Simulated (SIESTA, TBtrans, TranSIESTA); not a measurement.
# H2 in line between two Co chains: electron transport, part 2 of 3

Aim: the magnetoresistance of H2 in line between two Co chains. The current runs along the third cell vector; the first and last atoms are layers of the leads.

SIESTA 5.4.2, TranSIESTA 5.4.2 and TBtrans 5.4.2; LDA, numerical atomic orbitals (DZP), PseudoDojo norm-conserving files converted to PSML; Green functions with half-infinite leads (the session's first sound run).

So far. Step 2 (The electrode): SIESTA lists orbital radii in bohr. The longest on the lead's atoms, 6.34 bohr, is 3.36 Å, so two such orbitals overlap up to 6.71 Å; the nearest atoms of layers two apart are 10.75 Å apart. The projectors of the pseudopotentials let the Hamiltonian reach a little farther than the overlap.

### Step 3. Self-consistent junction, 0 V, case parallel

This step: LDA, numerical atomic orbitals (DZP), PseudoDojo norm-conserving files converted to PSML; open system by non-equilibrium Green functions (TranSIESTA 5.4.2).

Now the junction itself. A periodic cycle gives a start, then the density is found from Green functions with open boundaries, summed on a complex contour that starts below the deepest valence shell.

DEV.fdf

```
SystemLabel DEV
NumberOfAtoms 14
NumberOfSpecies 2
%block ChemicalSpeciesLabel
  1 27 Co
  2 1 H
%endblock ChemicalSpeciesLabel
LatticeConstant 1.0 Ang
%block LatticeVectors
  9.000000 0.000000 0.000000
  0.000000 9.000000 0.000000
  0.000000 0.000000 27.112400
%endblock LatticeVectors
AtomicCoordinatesFormat Ang
%block AtomicCoordinatesAndAtomicSpecies
  4.500000 4.500000 1.075000 1
  4.500000 4.500000 3.225000 1
  4.500000 4.500000 5.375000 1
  4.500000 4.500000 7.525000 1
  4.500000 4.500000 9.675000 1
  4.500000 4.500000 11.825000 1
  4.500000 4.500000 13.131200 2
  4.500000 4.500000 13.981200 2
  4.500000 4.500000 15.287400 1
  4.500000 4.500000 17.437400 1
  4.500000 4.500000 19.587400 1
  4.500000 4.500000 21.737400 1
  4.500000 4.500000 23.887400 1
  4.500000 4.500000 26.037400 1
%endblock AtomicCoordinatesAndAtomicSpecies
%block DM.InitSpin
  1 2.00
  2 2.00
  3 2.00
  4 2.00
  5 2.00
  6 2.00
  9 2.00
  10 2.00
  11 2.00
  12 2.00
  13 2.00
  14 2.00
%endblock DM.InitSpin
XC.Functional LDA
XC.Authors PW92
PAO.BasisSize DZP
PAO.EnergyShift 0.01 Ry
PAO.SplitNorm 0.15
Mesh.Cutoff 300 Ry
ElectronicTemperature 300 K
Spin polarized
MaxSCFIterations 200
SCF.MustConverge true
SCF.DM.Tolerance 0.002
SCF.H.Tolerance 0.03 eV
TS.SCF.DM.Tolerance 0.0001
TS.SCF.H.Tolerance 2.205e-04 Ry
SCF.Mixer.Method Pulay
SCF.Mixer.Weight 0.05
SCF.Mixer.History 10
WriteMullikenPop 1
%block kgrid.MonkhorstPack
  1 0 0 0.0
  0 1 0 0.0
  0 0 6 0.0
%endblock kgrid.MonkhorstPack
%block TS.Elecs
  Left
  Right
%endblock TS.Elecs
%block TS.Elec.Left
  HS ELEC.TSHS
  DM-init bulk
  chemical-potential Left
  semi-inf-direction -A3
  electrode-position 1
  bulk true
  Eta 0.0001 eV
  Out-of-core true
  tbt.Out-of-core false
%endblock TS.Elec.Left
%block TS.Elec.Right
  HS ELEC.TSHS
  DM-init bulk
  chemical-potential Right
  semi-inf-direction +A3
  electrode-position end -1
  bulk true
  Eta 0.0001 eV
  Out-of-core true
  tbt.Out-of-core false
%endblock TS.Elec.Right
%block TS.ChemPots
  Left
  Right
%endblock TS.ChemPots
%block TS.ChemPot.Left
  mu V/2
  contour.eq
    begin
      C-Left
      T-Left
    end
%endblock TS.ChemPot.Left
%block TS.Contour.C-Left
  part circle
  from -120.0 eV + V/2 to -10 kT + V/2
  points 40
  method g-legendre
%endblock TS.Contour.C-Left
%block TS.Contour.T-Left
  part tail
  from prev to inf
  points 10
  method g-fermi
%endblock TS.Contour.T-Left
%block TS.ChemPot.Right
  mu -V/2
  contour.eq
    begin
      C-Right
      T-Right
    end
%endblock TS.ChemPot.Right
%block TS.Contour.C-Right
  part circle
  from -120.0 eV - V/2 to -10 kT - V/2
  points 40
  method g-legendre
%endblock TS.Contour.C-Right
%block TS.Contour.T-Right
  part tail
  from prev to inf
  points 10
  method g-fermi
%endblock TS.Contour.T-Right
TS.Elecs.Neglect.Principal true
TS.Contours.Eq.Pole 2.5 eV
%block TS.Contours.nEq
  neq
%endblock TS.Contours.nEq
%block TS.Contour.nEq.neq
  part line
  from -|V|/2 - 5 kT to |V|/2 + 5 kT
  delta 0.02 eV
  method mid-rule
%endblock TS.Contour.nEq.neq
SaveElectrostaticPotential true
DM.UseSaveDM true
SolutionMethod transiesta
TS.Voltage 0 eV
TS.SCF.dQ.Converge false
TS.Contours.nEq.Eta 0.005 eV
```

Launch:

```sh
$ OMP_NUM_THREADS=1 mpirun -n 2 siesta DEV.fdf > parallel.scf0.out
```

Output:

```text
[set-up: chosen lines alone; mixer, timer, moment and ruler lines and repeats of a warning are left out throughout]
                           *  WELCOME TO SIESTA  *
reinit: Reading from file DEV.fdf
reinit: System Label: DEV
Semicore shell(s) with  8 electrons included in the valence for Co
# WARNING: This information might be incomplete!
siesta: System type = chain
initatomlists: Number of atoms, orbitals, and projectors:     14   238   226
redata: Spin configuration                          = collinear
redata: Mesh Cutoff                                 =   300.0000 Ry
redata: Max. number of SCF Iter                     =      200
Total number of electrons:   206.000000
siesta: k-grid: Number of k-points = 4
ts: Voltage                                         =    0.0000 Volts
ts: Electronic temperature                          =  300.000000 K
ts: Solution method                                 =    BTD
ts:           >> Electrodes <<
ts: >> Left
ts:   Semi-infinite direction for electrode         = negative wrt. E3
ts:   Chemical shift                                =    0.000000 eV
ts:   Electronic temperature                        =  300.000000 K
ts:   Bulk H, S in electrode region                 =    T
ts: >> Right
ts:   Semi-infinite direction for electrode         = positive wrt. E3
ts:   Chemical shift                                =    0.000000 eV
ts:   Electronic temperature                        =  300.000000 K
ts:   Bulk H, S in electrode region                 =    T
ts:            >> Residual contour <<
ts:    Number of poles                              =   16
ts:          >> Equilibrium contour <<
 Left principal cell is perfect!
 Right principal cell is perfect!
Attempting to read DM, EDM from TSDE file... Failed...
Attempting to read DM from file... Failed...
transiesta: Initialization run using siesta
InitMesh: MESH = 96 x 96 x 288 = 2654208
InitMesh: Mesh cutoff (required, used) =   300.000   311.854 Ry
[...]
iscf     Eharris(eV)        E_KS(eV)     FreeEng(eV)     dDmax    Ef(eV) dHmax(eV)
   scf:    1   -49705.375582   -49802.420139   -49802.537092  0.775428 -2.028745 25.349478
   scf:    2   -49338.841909   -49700.571426   -49700.651451  0.682307 -2.305064 78.438595
   scf:    3   -49859.479383   -49815.996023   -49816.083264  0.483312 -2.479254 36.765029
   scf:    4   -49754.090505   -49809.749799   -49809.879301  0.736166 -2.577808 35.828917
   scf:    5   -49780.601702   -49824.202152   -49824.328576  0.733811 -3.056241 22.237612
   scf:    6   -49798.826605   -49829.714257   -49829.829792  0.615467 -3.464463 16.771597
   scf:    7   -49784.162648   -49840.662013   -49840.749463  0.539349 -3.585922 25.567880
   scf:    8   -49799.622623   -49825.419118   -49825.512206  0.309379 -3.635267 31.281617
   scf:    9   -49866.278117   -49852.286752   -49852.385817  0.244083 -3.691096 13.681676
   scf:   10   -49824.673282   -49846.074666   -49846.189246  0.392914 -3.771135 12.148005
   scf:   11   -49852.297975   -49850.854127   -49850.967708  0.174605 -3.759648 14.101061
   scf:   12   -49847.516418   -49850.931803   -49851.042467  0.154710 -3.719111  9.992980
   scf:   13   -49852.708674   -49854.750655   -49854.855849  0.232822 -3.706248  8.133483
   scf:   14   -49855.791769   -49855.885247   -49855.991136  0.121143 -3.708303  6.044091
   scf:   15   -49854.734585   -49856.360833   -49856.460426  0.166768 -3.688077  5.003506
   scf:   16   -49857.220047   -49856.943213   -49857.040291  0.068325 -3.663739  3.909990
   scf:   17   -49857.347127   -49857.163135   -49857.260735  0.025394 -3.663711  2.906107
   scf:   18   -49856.202762   -49857.174857   -49857.274357  0.115053 -3.663611  2.476266
   scf:   19   -49857.422165   -49857.418337   -49857.516936  0.056969 -3.663800  0.198116
   scf:   20   -49857.417877   -49857.418889   -49857.517347  0.005032 -3.663324  0.143270
   scf:   21   -49857.417903   -49857.418618   -49857.517133  0.003025 -3.664252  0.200222
   scf:   22   -49857.396362   -49857.413260   -49857.511458  0.007207 -3.664222  0.482777
   scf:   23   -49857.422004   -49857.419444   -49857.517772  0.003849 -3.666668  0.183644
   scf:   24   -49857.420879   -49857.420530   -49857.518900  0.003239 -3.668989  0.144914
[... further lines left out ...]
ts-q:    69.343    67.404     0.603    67.404     0.603 -0.458E-01  0.268E+02
ts-scf:    7   -60502.143032   -60502.401963   -60502.401963  0.008744 -3.669651  0.650457
ts-q:    69.407    67.404     0.605    67.404     0.606  0.221E-01  0.267E+02
ts-scf:    8   -60502.515111   -60502.509958   -60502.509958  0.042682 -3.669651  1.013932
ts-q:    69.388    67.404     0.605    67.404     0.606  0.270E-02  0.267E+02
ts-scf:    9   -60502.301349   -60502.449494   -60502.449494  0.045794 -3.669651  0.846587
ts-q:    69.353    67.404     0.606    67.404     0.605 -0.315E-01  0.268E+02
ts-scf:   10   -60502.219101   -60502.343163   -60502.343163  0.019847 -3.669651  0.274261
ts-q:    69.375    67.404     0.606    67.404     0.606 -0.967E-02  0.267E+02
ts-scf:   11   -60502.505458   -60502.424120   -60502.424120  0.004699 -3.669651  0.240148
ts-q:    69.370    67.404     0.606    67.404     0.606 -0.139E-01  0.267E+02
ts-scf:   12   -60502.395064   -60502.409950   -60502.409950  0.002316 -3.669651  0.135216
ts-q:    69.370    67.404     0.606    67.404     0.606 -0.149E-01  0.268E+02
ts-scf:   13   -60502.421991   -60502.416114   -60502.416114  0.002826 -3.669651  0.045484
ts-q:    69.368    67.404     0.606    67.404     0.606 -0.165E-01  0.268E+02
ts-scf:   14   -60502.422565   -60502.419479   -60502.419479  0.000971 -3.669651  0.051438
ts-q:    69.369    67.404     0.606    67.404     0.606 -0.161E-01  0.268E+02
ts-scf:   15   -60502.414173   -60502.416833   -60502.416833  0.001102 -3.669651  0.003229
ts-q:    69.369    67.404     0.606    67.404     0.606 -0.161E-01  0.268E+02
ts-scf:   16   -60502.418310   -60502.417571   -60502.417571  0.000041 -3.669651  0.003161
ts-q:    69.368    67.404     0.606    67.404     0.606 -0.162E-01  0.268E+02
ts-scf:   17   -60502.422546   -60502.420066   -60502.420066  0.000192 -3.669651  0.001360
ts-q:    69.368    67.404     0.606    67.404     0.606 -0.163E-01  0.268E+02
ts-scf:   18   -60502.420257   -60502.420165   -60502.420165  0.000050 -3.669651  0.001036
SCF Convergence by DM+H criterion
max |DM_out - DM_in|         :     0.0000502178
max |H_out - H_in|      (eV) :     0.0010360594
     Q(TS) - Q(dev)          :    -0.0162886826
SCF cycle converged after 18 iterations
[...]
siesta: E_KS(eV) =           -49857.9851
[...]
Max    6.110972    constrained
[...]
Max    6.110972    constrained
[...]
transiesta: Charge distribution, target =    206.00000
Total charge                  [Q]  :    116.36890     89.61481    205.98371
Device                        [D]  :     39.05814     30.31032
Left                          [E1] :    38.28839     29.11573
Left                 / device [C1] :     0.24448      0.36109
Right                         [E2] :    38.28839     29.11573
Right                / device [C2] :     0.24448      0.36109
Other                         [O]  :      0.24503      0.35086
Excess charge                [dQ]  : -1.62887E-02
[...]
siesta: Final energy (eV):
siesta:  Band Struct. =   -7360.300440
siesta:       Kinetic =   22388.013283
siesta:       Hartree =   40534.500541
siesta:         Edftu =       0.000000
siesta:       Eso     =       0.000000
siesta:    Ext. field =       0.000000
siesta:         Exch. =   -8478.703474
siesta:         Corr. =    -604.900286
siesta:     Bulk bias =       0.000000
siesta:   Exch.-corr. =   -9083.603760
siesta:  Ion-electron = -103955.570925
siesta:       Ion-ion =     258.675756
siesta:       Ekinion =       0.000000
siesta: D3 dispersion =       0.000000
siesta:         Total =  -49857.985104
ts:         E-dN  =       0.000000
ts:     Band Stru =   -2470.163372
ts:       Kinetic =    7496.406685
ts:      Ion-elec =  -99708.399387
ts:         Total =  -60502.420165
siesta:         Fermi =      -3.669651
siesta: Atomic forces (eV/Ang):
siesta:      1    0.000000   -0.000000   -0.009702
siesta:      2    0.000000    0.000000   -0.017575
siesta:      3    0.000000    0.000000    0.204153
siesta:      4   -0.000000   -0.000000    0.286241
siesta:      5    0.000000    0.000000   -0.360084
siesta:      6   -0.000000   -0.000000   -6.110972
siesta:      7    0.000000   -0.000000    1.908722
siesta:      8    0.000000    0.000000   -1.908721
siesta:      9    0.000000   -0.000000    6.110967
siesta:     10   -0.000000    0.000000    0.360082
siesta:     11    0.000000   -0.000000   -0.286241
siesta:     12    0.000000   -0.000000   -0.204151
siesta:     13    0.000000    0.000000    0.017576
siesta:     14   -0.000000    0.000000    0.009703
siesta: ----------------------------------------
siesta:    Tot    0.000000    0.000000   -0.000000
[...]
WARNING: BASIS_ENTHALPY and BASIS_HARRIS_ENTHALPY files are deprecated. They will be removed in future releases.
[...]
Mulliken Atomic Populations:
Atom #   charge [q] valence [e]      Sz [e]  Species
     1    -0.000000   17.000000    2.266707  Co
     2    -0.000000   17.000000    2.266707  Co
     3    -0.002322   17.002322    2.266890  Co
     4    -0.002520   17.002520    2.261136  Co
     5     0.043411   16.956589    2.271208  Co
     6     0.311589   16.688411    2.036314  Co
     7    -0.342013    1.342013    0.008081  H
     8    -0.342013    1.342013    0.008081  H
     9     0.311592   16.688408    2.036319  Co
    10     0.043408   16.956592    2.271205  Co
    11    -0.002520   17.002520    2.261136  Co
    12    -0.002322   17.002322    2.266890  Co
    13    -0.000000   17.000000    2.266707  Co
    14     0.000000   17.000000    2.266707  Co
-------------------------------------------
 Total     0.016289               26.754086
[...]
dhscf: Vacuum level (max, mean) =   -0.012141   -0.094616 eV
[...]
Job completed
Job completed
```

Wall time 42 s (2 MPI ranks of Arm Neoverse V2, shared host); peak memory 0.69 GiB.

Numbers from this step:

- orbitals: 238
- excess charge of the open region: -0.0163 e

Mulliken moment by atom:

| atom | Mulliken moment (μB) |
| --- | --- |
| Co1 | 2.27 |
| Co2 | 2.27 |
| Co3 | 2.27 |
| Co4 | 2.26 |
| Co5 | 2.27 |
| Co6 | 2.04 |
| H7 | 0.01 |
| H8 | 0.01 |
| Co9 | 2.04 |
| Co10 | 2.27 |
| Co11 | 2.26 |
| Co12 | 2.27 |
| Co13 | 2.27 |
| Co14 | 2.27 |

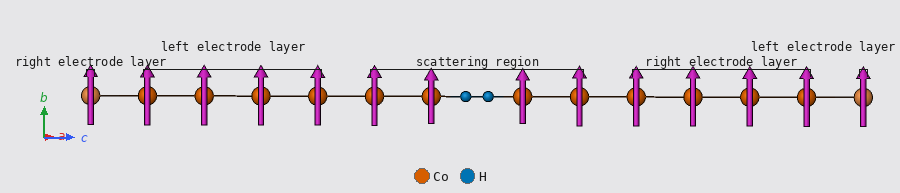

Mulliken moment as arrows, the longest 2.27 μB. Up and down stand for the sign. Arrows give size and sign along the axis of quantisation, drawn up and down the page. Some periodic images of atoms are drawn too.

The open region is not held to a fixed charge; it ends 0.016 electron under neutrality, which is small. The largest force on an atom between the electrode layers and over 3 Å from them is 6.1 eV/Å, so this geometry lies far from its minimum at this level.

### Step 4. T(E) at 0 V, case parallel

This step: LDA, numerical atomic orbitals (DZP), PseudoDojo norm-conserving files converted to PSML; open system by non-equilibrium Green functions (TBtrans 5.4.2).

With the Hamiltonian fixed, the transmission follows on an energy grid along the real axis; no further self-consistency is needed.

TBT.fdf

```
TS.Voltage 0 eV
%block TBT.k
  1 0 0 0.0
  0 1 0 0.0
  0 0 1 0.0
%endblock TBT.k
%block TBT.Contour.line
  from -2.0125 eV to 2.0125 eV
  delta 0.025 eV
  method mid-rule
%endblock TBT.Contour.line
TBT.T.Bulk true
TBT.DOS.Gf true
TBT.T.Eig 3
TBT.Elecs.Eta 0.0001 eV
TBT.DOS.A true
TBT.Current.Orb true
%include DEV.fdf
```

Launch:

```sh
$ OMP_NUM_THREADS=1 mpirun -n 2 tbtrans TBT.fdf > parallel.tbt0.out
```

Output:

```text
[set-up: chosen lines alone; mixer, timer, moment and ruler lines and repeats of a warning are left out throughout]
                           *  WELCOME TO TBtrans  *
reinit: Reading from file TBT.fdf
reinit: System Label: DEV
tbt: Number of transport k-points = 1
tbt: Electronic temperature (reference)             =  300.0000 K
tbt: No applied bias
tbt:           >> Electrodes <<
tbt: >> Left
tbt:   Chemical shift                               =    0.000000 eV
tbt:   Electronic temperature                       =  300.000000 K
tbt:   Electrode self-energy imaginary Eta          =  0.1000E-03 eV
tbt: >> Right
tbt:   Chemical shift                               =    0.000000 eV
tbt:   Electronic temperature                       =  300.000000 K
tbt:   Electrode self-energy imaginary Eta          =  0.1000E-03 eV
ts:              >> TBtrans contour <<
 Left principal cell is perfect!
 Right principal cell is perfect!
Region (6): [A]-device
  [ 5 -- 10 ]
  [ 1 -- 4 ]
  [ 5 -- 7 ]
  [ 11 -- 14 ]
  [ 8 -- 10 ]
Region (2): [TRI] device region
tbt: [memory] sum of electrode and sparse: 1.038 MB
tbt: Estimated file size of DEV.TBT_UP.nc: 3.562 MB
[...]
Currents (ensure entire Fermi function window):
Left -> Right, V [V] / I [A]:  0.00000     V /  0.00000     A
Left -> Right, V [V] / P [W]:  0.00000     V /  0.00000     W
[...]
tbt: Estimated file size of DEV.TBT_DN.nc: 3.562 MB
[...]
Currents (ensure entire Fermi function window):
Left -> Right, V [V] / I [A]:  0.00000     V /  0.00000     A
Left -> Right, V [V] / P [W]:  0.00000     V /  0.00000     W
```

Run time: 8 s. Hardware: 2 MPI ranks; peak memory 0.18 GiB.

Numbers from this step:

- transmission of spin up: 0.7523
- transmission of spin down: 1.417
- open channels, spin up: 0.9998
- open channels, spin down: 5.992
- conductance: 1.084 G₀
- thermopower: -0.5570 μV/K

Each spin. The transmission by energy, zero at the Fermi level:

```csv
energy (eV),up,down
-2.0000,1.25,0.996
-1.7500,1.40,1.000
-1.5000,1.49,1.08
-1.4500,1.49,1.05
-1.2500,1.44,1.13
-1.0000,1.22,1.20
-0.7500,0.806,1.22
-0.5000,0.655,1.35
-0.2500,0.703,1.40
0.0000,0.752,1.42
0.2500,0.793,1.40
0.5000,0.825,1.34
0.7500,0.849,1.27
1.0000,0.867,1.14
1.2500,0.880,0.898
1.5000,0.890,0.849
1.7500,0.896,0.867
2.0000,1.87,0.878
```

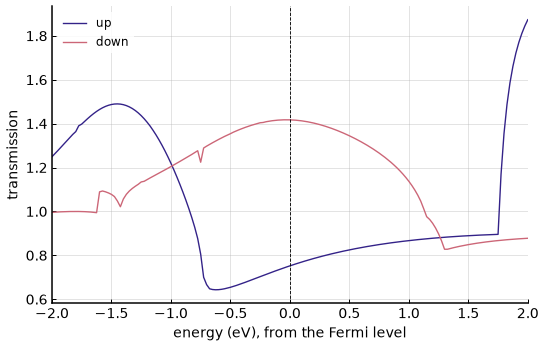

Transmission, plotted against energy.

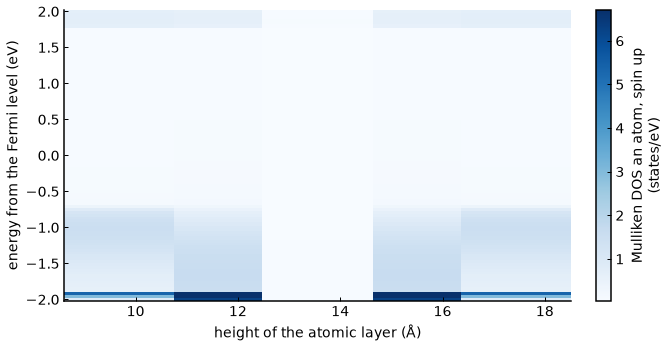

Mulliken DOS an atom, spin up over height of the atomic layer and energy from the Fermi level.

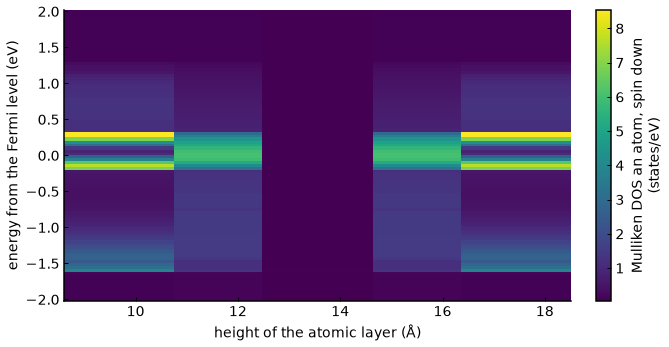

Mulliken DOS an atom, spin down over height of the atomic layer and energy from the Fermi level.

Each spin. Table of open channels of the lead by energy, zero at the Fermi level:

```
energy (eV)     up   down
     -2.000   5.99  1.000
     -1.800   4.00  1.000
     -1.600   4.00   2.99
     -1.400   4.00   3.99
     -1.200   4.00   4.00
     -1.000   4.00   4.00
     -0.800   4.00   4.00
     -0.600  1.000   4.00
     -0.400  1.000   4.00
     -0.200  1.000   5.96
      0.000  1.000   5.99
      0.200  1.000   5.99
      0.400  1.000   4.00
      0.600  1.000   4.00
      0.800  1.000   4.00
      1.000  1.000   4.00
      1.200  1.000   3.00
      1.400  1.000  1.000
      1.600  1.000  1.000
      1.800   3.00  1.000
      2.000   3.00  1.000
```

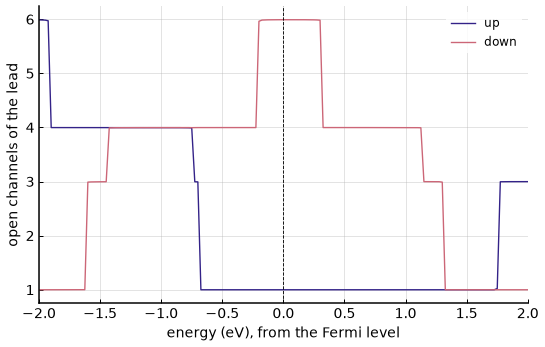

Open channels of the lead against energy.

The eigenchannel transmission by energy, zero at the Fermi level:

```csv
energy (eV),channel 1 up,channel 2 up,channel 3 up,channel 1 down,channel 2 down,channel 3 down
-2.0000,0.981,0.129,0.129,0.996,3.0e-13,3.0e-13
-1.7500,0.974,0.204,0.204,1.000,5.4e-11,5.4e-11
-1.5000,0.981,0.241,0.241,0.974,0.0518,0.0518
-1.2500,1.000,0.206,0.206,0.985,0.0669,0.0669
-1.0000,0.961,0.122,0.122,0.991,0.0954,0.0954
-0.7500,0.754,0.0253,0.0253,0.994,0.100,0.100
-0.5000,0.655,1.5e-10,1.5e-10,1.000,0.160,0.160
-0.2500,0.703,1.4e-11,1.4e-11,1.000,0.182,0.182
0.0000,0.752,4.2e-12,4.2e-12,0.995,0.191,0.191
0.2500,0.793,2.4e-12,2.4e-12,0.979,0.192,0.192
0.5000,0.825,2.1e-12,2.1e-12,0.951,0.185,0.185
0.7500,0.849,2.9e-12,2.9e-12,0.912,0.170,0.170
1.0000,0.867,6.4e-12,6.4e-12,0.860,0.137,0.137
1.2500,0.880,2.5e-11,2.5e-11,0.815,0.0412,0.0412
1.5000,0.890,2.7e-10,2.7e-10,0.849,1.4e-9,1.4e-9
1.7500,0.896,3.0e-5,3.0e-5,0.867,1.1e-9,1.1e-9
2.0000,0.899,0.487,0.487,0.878,2.5e-8,2.5e-8
```

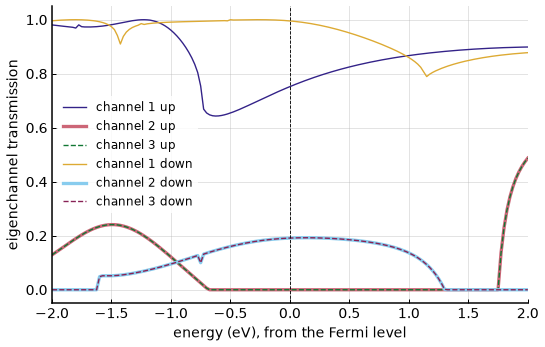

Eigenchannel transmission against energy.

The conductance is 1.08 G0. The largest eigenchannels at the Fermi level pass 1.00, 0.75, 0.19 and 0.19. By hand: With G0 = 2e²/h = 77.48 µS, G = 1.08 × 77.48 µS = 84.0 µS, a resistance of 11.9 kΩ. Mott's formula S = −(π²k²T/3e) d ln T/dE has the factor 7.33 µV/K × eV at 300 K; T(−0.05 eV) = 2.160 and T(+0.05 eV) = 2.177 give a slope of 0.0759 per eV and S ≈ -0.556 µV/K, against -0.557 from the full integral.

(Part 2 of 3 ends here.)

[Logs are printed without paths, hosts, clocks, repeated set-up lines and the standing remarks that a program may print on its own settings, such as how far it seeks lower states.]

[Hosts, paths, dates, database ids (printed as entryN), source tags and the programs' standing remarks are cut or masked in the printed files.]

[The hand estimate by Mott's formula is printed only where it lies within 25 % of the full integral.]
